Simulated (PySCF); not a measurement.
Run report: Bi, atomic calculation

- system: Bi, configuration 1s2 2s2 2p6 3s2 3p6 3d10 4s2 4p6 4d10 4f14 5s2 5p6 5d10 6s1 6p4, multiplicity 2.
- method: unrestricted r2SCANh, x2c-TZVPPall plus 1 even-tempered diffuse shell per l, spin-free X2C-1e, Gaussian nucleus (PySCF)

The input:
```python
from pyscf import gto, scf, dft, mp, cc
import basis_set_exchange as bse
mol = gto.M(atom="Bi 0 0 0", charge=0, spin=1, symmetry="D2h",
            basis=gto.basis.parse(bse.get_basis("x2c-TZVPPall", elements=["Bi"], fmt="nwchem", augment_diffuse=1)),
            nucmod="G")
mf = dft.UKS(mol, xc="HYB_MGGA_XC_R2SCANH").sfx2c1e()
mf.irrep_nelec = {'Ag': (11, 12), 'B1g': (3, 3), 'B2g': (3, 3), 'B3g': (3, 3), 'Au': (1, 1), 'B1u': (7, 6), 'B2u': (7, 7), 'B3u': (7, 6)}
mf.kernel()
```

The script is an equivalent of what the driver set up; the driver started from orbitals of its own, so the log can be shorter than this script's would be, and it computed the properties (radii, ⟨L²⟩, response) afterwards. It held the occupations shell by shell, which the script's counts by irreducible representation don't always enforce.

The program's output (extracts):
```
damping factor = 0
level_shift factor = 0
DIIS = <class 'pyscf.scf.diis.CDIIS'>
diis_start_cycle = 1
diis_space = 10
diis_damp = 0
SCF conv_tol = 1e-09
SCF conv_tol_grad = None
number electrons alpha = 42  beta = 41
XC functionals = HYB_MGGA_XC_R2SCANH
    M. Bursch, H. Neugebauer, S. Ehlert, and S. Grimme.,  J. Chem. Phys. 156, 134105 (2022)
cycle= 1 E= -21534.7979730225  delta_E= -0.0207  |g|= 0.0667  |ddm|= 0.397
cycle= 2 E= -21534.7983634046  delta_E= -0.00039  |g|= 0.0213  |ddm|= 0.0669
cycle= 3 E= -21534.7983993346  delta_E= -3.59e-05  |g|= 0.00255  |ddm|= 0.0157
cycle= 4 E= -21534.7984013692  delta_E= -2.03e-06  |g|= 0.00128  |ddm|= 0.00447
cycle= 5 E= -21534.7984019093  delta_E= -5.4e-07  |g|= 0.000131  |ddm|= 0.00194
cycle= 6 E= -21534.7984019333  delta_E= -2.39e-08  |g|= 2.18e-05  |ddm|= 0.000492
cycle= 7 E= -21534.7984019343  delta_E= -1.04e-09  |g|= 4.57e-06  |ddm|= 0.000106
cycle= 8 E= -21534.7984019344  delta_E= -7.28e-11  |g|= 6.13e-07  |ddm|= 3.36e-05
converged SCF energy = -21534.7984019344  <S^2> = 1.7552324  2S+1 = 2.8321246
```

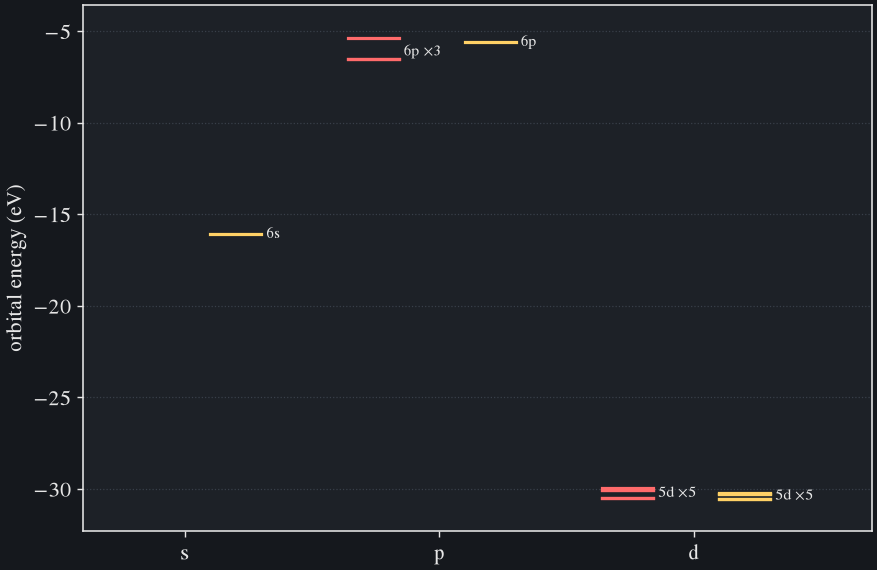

Figure 1. Orbital energies of the mean field, from the top down to −30.5 eV, by angular momentum, α spin at the left of each column and β at the right; ×n counts the orbitals under one label. Empty levels that the record names by l alone aren't drawn. The highest filled orbital is 6p α at −5.35 eV, the lowest empty one s α at −15.6 eV.

Summary:

- outcome: converged
- total energy: −21534.7984 hartree
- ⟨S²⟩: 1.755
- ⟨L²⟩: 2.04
- SCF iterations: 8
- hardware: 1 CPU thread, shared host
- CPU time: 9.6 s (integrals apart)

Remarks:

The driver held the occupations shell by shell, and empty s levels lie below the filled 6p. This is not the ground configuration of the species. ⟨S²⟩ is 1.76 where a pure state of this multiplicity has 0.75, so the determinant is spin-contaminated.
